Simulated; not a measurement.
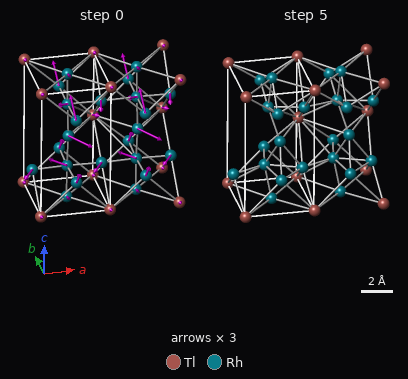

The structure of a crystal of TlRh4 (a generated structure, set up in P1) (coarse preliminary run) before (left) and after (right) a relaxation, at one scale. The purple arrows give the displacements (the part carried along by the change of the cell is left out), 3 times their true length.

The picture is a ball-and-stick view of the cell of the calculation, repeated 2 × 1 × 1 with one cell outlined, seen from a free direction.

These are results of DFT PBE, scalar-relativistic, plane waves, PAW, not measurements. (plane-wave cutoff 420 eV; k-point mesh 6 × 6 × 4; occupations gaussian; smearing width 0.2 eV; no spin polarisation; cell and atoms relaxed; force threshold 0.025 eV/Å; at most 60 steps)

Q: Summarise the run.

A: The run was cut off at its time limit before the relaxation converged, so the last structure is only a point on the way. The largest move relative to the cell is that of a Rh atom, 0.63 Å roughly along [1 −1 0]. By element the largest moves are Rh 0.63 Å, Tl 0.21 Å. Cell: a 4.613 → 4.588 Å (−0.5 %), b 4.810 → 4.731 Å (−1.6 %), c 9.267 → 9.092 Å (−1.9 %), α 91.6° → 91.7°, β 89.7° → 90.1°, γ 91.9° → 92.8°. Volume −4.1 %. Near-neighbour distances that change, for instance: Rh–Rh 3.190 → 2.378 Å, Rh–Rh 3.237 → 2.537 Å, Rh–Rh 3.225 → 2.571 Å, Rh–Tl 4.129 → 3.496 Å. New near contacts form: Rh–Rh (3.18 → 2.65 Å), Rh–Rh (3.19 → 2.38 Å), Rh–Rh (3.22 → 2.57 Å), Rh–Rh (3.24 → 2.54 Å). Among the angles between lasting bonds that change: Rh–Rh–Rh 175.6° → 125.2°, Rh–Rh–Rh 177.7° → 136.2°, Rh–Rh–Rh 179.0° → 143.2°. The space group stays P1 (No. 1). Over 5 geometry steps the energy falls by 431 meV per atom. The largest force component goes from 2.4 to 1.8 eV/Å. Pressure: 3.91 GPa at the start and 0.37 GPa at the end.

Cost: the PBE cell relaxation behind this (10 atoms in its input) was stopped at its time limit after 9.6 min of wall time on one thread of Intel Xeon Platinum 8488C (Sapphire Rapids), with a peak memory of 1.3 GiB. Command: `dft run input.yaml --threads 1 --pin off --max-ram 2560MiB --backend cpu --events-out ev --progress --plain --runs-dir out`. The host was shared, and the program was a development build.
